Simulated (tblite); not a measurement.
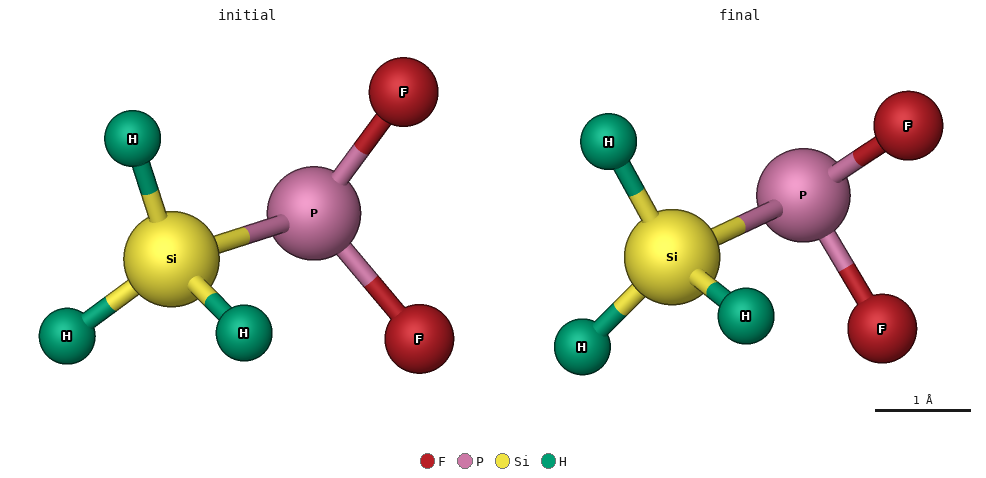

The structure of SiPH$_{3}$F$_{2}$ before (left) and after (right) a relaxation, at one scale.

A ball-and-stick model, seen at a tilt.

All numbers below come from tblite, GFN2-xTB geometry optimisation, gas phase. 

**Summarise the run.**

The energy falls by 66.3 kJ/mol in 50 geometry steps. An F atom moves most after the best rigid fit: 0.40 Å. Largest moves by element: F 0.40 Å, H 0.27 Å, P 0.23 Å, Si 0.09 Å. Some distances before and after: F–P 1.736 → 1.632 Å, P–Si 2.214 → 2.296 Å, H–Si 1.497 → 1.462 Å, H–Si 1.452 → 1.462 Å. Among the angles between lasting bonds that change: F–P–Si 110.4° → 95.6°, F–P–F 105.0° → 94.0°, F–P–Si 104.6° → 95.7°. Among other motions, groups turn about P–Si by about 20°. The run took 0.13 s on 1 thread of Arm Neoverse V2 (shared host).
